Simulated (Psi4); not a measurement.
# wB97X-V/cc-pVDZ run of C5H6 (pent-3-en-1-yne)

Aim: the vertical singlet–triplet gap of C5H6 (pent-3-en-1-yne) at wB97X-V/cc-pVDZ, from 2 runs. 

The results are computed with Psi4 1.11.

1 further run of the same task is left out (set aside as unsound or not needed).

## 1. The system as given

The species is C5H6 (11 atoms), meant as a singlet with charge 0. SMILES: `C#C/C=C/C`. The coordinates come from a PBE0-D4/def2-TZVP relaxation.

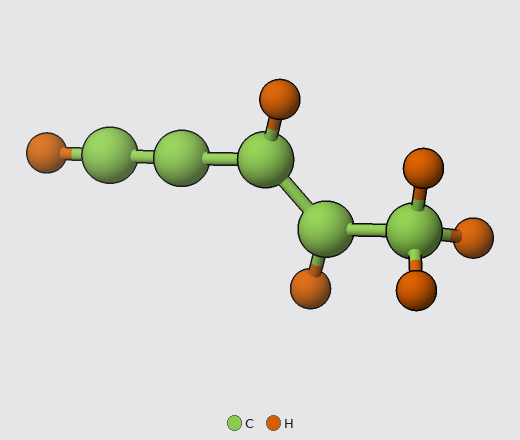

Viewed from a chosen angle; carbon green, hydrogen orange.

## 2. The energy at wB97X-V/cc-pVDZ

The input, run.py:

```python
import psi4

psi4.set_memory('1600 MB')
psi4.set_num_threads(1)
psi4.set_output_file('c5h6.out', False)

m = psi4.geometry("""
0 1
C     -1.516600     1.700600     2.003600
C     -0.739100     1.143700     1.272900
C      0.204200     0.511000     0.426200
C     -0.092900    -0.483100    -0.413900
C      0.889700    -1.151100    -1.304600
H     -2.210500     2.187700     2.646400
H      1.227200     0.877200     0.483800
H     -1.121000    -0.834000    -0.456000
H      1.889700    -0.729500    -1.189400
H      0.593600    -1.055200    -2.354300
H      0.941200    -2.224300    -1.094000
symmetry c1
no_reorient
no_com
""")

psi4.set_options({
    'puream': True,
    'e_convergence': 1e-09,
    'd_convergence': 1e-08,
    'scf_type': 'pk',
    'dft_radial_points': 99,
    'dft_spherical_points': 590,
})

e_tot, wfn = psi4.energy('wb97x-v/cc-pVDZ', molecule=m, return_wfn=True)
print(f'total energy {e_tot:.8f} hartree = {e_tot * 27.211386:.5f} eV')
for k, v in sorted(psi4.core.scalar_variables().items()):
    print(f'{k:45s} {v:18.10f}')
```

Launch:

```sh
$ python run.py
```

c5h6.out, shortened:

```text
[...]
  Running in c1 symmetry.
[...]
  Nuclear repulsion =  138.745127842496515
[...]
  Multiplicity = 1
[...]
  Nalpha       = 18
  Nbeta        = 18
[...]
    Number of basis functions: 100
[...]
   @RKS iter   1:  -193.85029093071756   -8.44123e-01   4.97624e-03 DIIS/ADIIS
[...]
   @RKS iter  12:  -194.00104558880244   -3.46745e-12   6.40214e-09 DIIS
[...]
    Orbital Energies [Eh]
    ---------------------
    Doubly Occupied:
       1A    -10.299969     2A    -10.299100     3A    -10.287623
       4A    -10.282886     5A    -10.275169     6A     -0.952487
       7A     -0.884092     8A     -0.822307     9A     -0.707187
      10A     -0.645506    11A     -0.600137    12A     -0.552417
      13A     -0.531171    14A     -0.495644    15A     -0.468399
      16A     -0.435305    17A     -0.373519    18A     -0.326251
[...]
  @RKS Final Energy:  -194.00104558880244
   => Energetics <=
    Nuclear Repulsion Energy =            138.7451278424965153
    One-Electron Energy =                -533.7426150788371615
    Two-Electron Energy =                 220.8970367318415811
    DFT Exchange-Correlation Energy =     -20.0427125134920523
    Empirical Dispersion Energy =           0.0000000000000000
    VV10 Nonlocal Energy =                  0.1421174291886983
    Total Energy =                       -194.0010455888024410
[...]
 Multipole Moments:
 ------------------------------------------------------------------------------------
     Multipole            Electronic (a.u.)      Nuclear  (a.u.)        Total (a.u.)
 ------------------------------------------------------------------------------------
 L = 1.  Multiply by 2.5417464519 to convert [e a0] to [Debye]
 Dipole X            :         11.8724877          -11.7314198            0.1410679
 Dipole Y            :        -16.4241190           16.1543238           -0.2697952
 Dipole Z            :        -19.0763773           18.7870902           -0.2892871
 Magnitude           :                                                    0.4199721
[...]
```

On the terminal:

```text
total energy -194.00104559 hartree = -5279.03734 eV
CURRENT ENERGY                                   -194.0010455888
CURRENT REFERENCE ENERGY                         -194.0010455888
DD SOLVATION ENERGY                                 0.0000000000
DFT FUNCTIONAL TOTAL ENERGY                      -194.0010455888
DFT TOTAL ENERGY                                 -194.0010455888
DFT VV10 ENERGY                                     0.1421174292
DFT XC ENERGY                                     -20.0427125135
GRID ELECTRONS ALPHA                               17.9999993893
GRID ELECTRONS BETA                                17.9999993893
GRID ELECTRONS TOTAL                               35.9999987787
NUCLEAR REPULSION ENERGY                          138.7451278425
ONE-ELECTRON ENERGY                              -533.7426150788
PCM POLARIZATION ENERGY                             0.0000000000
PE ENERGY                                           0.0000000000
SCF ITERATION ENERGY                             -194.0010455888
SCF ITERATIONS                                     12.0000000000
SCF TOTAL ENERGY                                 -194.0010455888
TWO-ELECTRON ENERGY                               220.8970367318
XC GRID RADIAL POINTS                              99.0000000000
XC GRID SPHERICAL POINTS                          590.0000000000
XC GRID TOTAL POINTS                           604166.0000000000
```

Wall time 3.6 min (1 thread of Intel Xeon Platinum 8488C (Sapphire Rapids), shared host); peak memory 0.93 GiB.

## 3. The triplet at the same level

The input, calc.dat:

```
memory 1600 MB

molecule geom {
  0 3
  C     -1.516600     1.700600     2.003600
  C     -0.739100     1.143700     1.272900
  C      0.204200     0.511000     0.426200
  C     -0.092900    -0.483100    -0.413900
  C      0.889700    -1.151100    -1.304600
  H     -2.210500     2.187700     2.646400
  H      1.227200     0.877200     0.483800
  H     -1.121000    -0.834000    -0.456000
  H      1.889700    -0.729500    -1.189400
  H      0.593600    -1.055200    -2.354300
  H      0.941200    -2.224300    -1.094000
  units angstrom
  symmetry c1
}

set {
  basis                cc-pVDZ
  reference            uks
  puream               true
  e_convergence        1e-09
  d_convergence        1e-08
  scf_type             pk
  dft_radial_points    99
  dft_spherical_points 590
  maxiter              200
}

e, wfn = energy('wb97x-v', return_wfn=True)
```

Launch:

```sh
$ psi4 -n 1 calc.dat calc.out
```

calc.out, shortened:

```text
[...]
  Running in c1 symmetry.
[...]
  Nuclear repulsion =  138.745127842496515
[...]
  Multiplicity = 3
[...]
  Nalpha       = 19
  Nbeta        = 17
[...]
    Number of basis functions: 100
[...]
   @UKS iter   1:  -193.70209086264009   -6.95923e-01   4.95891e-03 DIIS/ADIIS
[...]
   @UKS iter  18:  -193.86361273347637   -6.25278e-13   7.38581e-09 DIIS
[...]
   @S^2 Observed:                2.021187151E+00
[...]
    Orbital Energies [Eh]
    ---------------------
    Alpha Occupied:
       1A    -10.303469     2A    -10.294481     3A    -10.290646
       4A    -10.282967     5A    -10.279238     6A     -0.967257
       7A     -0.898254     8A     -0.833416     9A     -0.715054
      10A     -0.654372    11A     -0.608915    12A     -0.553177
      13A     -0.538981    14A     -0.495776    15A     -0.468259
      16A     -0.463880    17A     -0.388503    18A     -0.378592
      19A     -0.193736
    Alpha Virtual:
      20A      0.131584    21A      0.163901    22A      0.175640
      23A      0.181946    24A      0.186944    25A      0.224400
[...]
  @UKS Final Energy:  -193.86361273347637
   => Energetics <=
    Nuclear Repulsion Energy =            138.7451278424965153
    One-Electron Energy =                -533.5440274620368655
    Two-Electron Energy =                 220.8573793847062063
    DFT Exchange-Correlation Energy =     -20.0642289365434792
    Empirical Dispersion Energy =           0.0000000000000000
    VV10 Nonlocal Energy =                  0.1421364379012712
    Total Energy =                       -193.8636127334763728
[...]
 Multipole Moments:
 ------------------------------------------------------------------------------------
     Multipole            Electronic (a.u.)      Nuclear  (a.u.)        Total (a.u.)
 ------------------------------------------------------------------------------------
 L = 1.  Multiply by 2.5417464519 to convert [e a0] to [Debye]
 Dipole X            :         -2.3495461            2.4065960            0.0570499
 Dipole Y            :          3.1753398           -3.2732070           -0.0978672
 Dipole Z            :          3.5932939           -3.6999804           -0.1066865
 Magnitude           :                                                    0.1556107
[...]
```

It took 6 min on 1 thread of Intel Xeon Platinum 8488C (Sapphire Rapids), shared host; peak memory 0.93 GiB.

## 4. Summary of results

At wB97X-V/cc-pVDZ:

| quantity | value |
| --- | --- |
| singlet: total energy | -194.00105 Eh |
| singlet: dipole moment | 1.07 D |
| singlet: HOMO energy | -8.88 eV |
| singlet: LUMO energy | 1.76 eV |
| singlet: HOMO–LUMO gap | 10.64 eV |
| triplet: total energy | -193.86361 Eh |
| triplet: dipole moment | 0.40 D |
| triplet: HOMO energy (highest over α and β) | -5.27 eV |
| triplet: LUMO energy (lowest over α and β) | -1.94 eV |
| triplet: ⟨S²⟩ | 2.021 |
| vertical energy of the triplet above the singlet | 3.740 eV |

What this shows: At this shape the triplet lies 3.74 eV (86 kcal/mol) above the singlet.
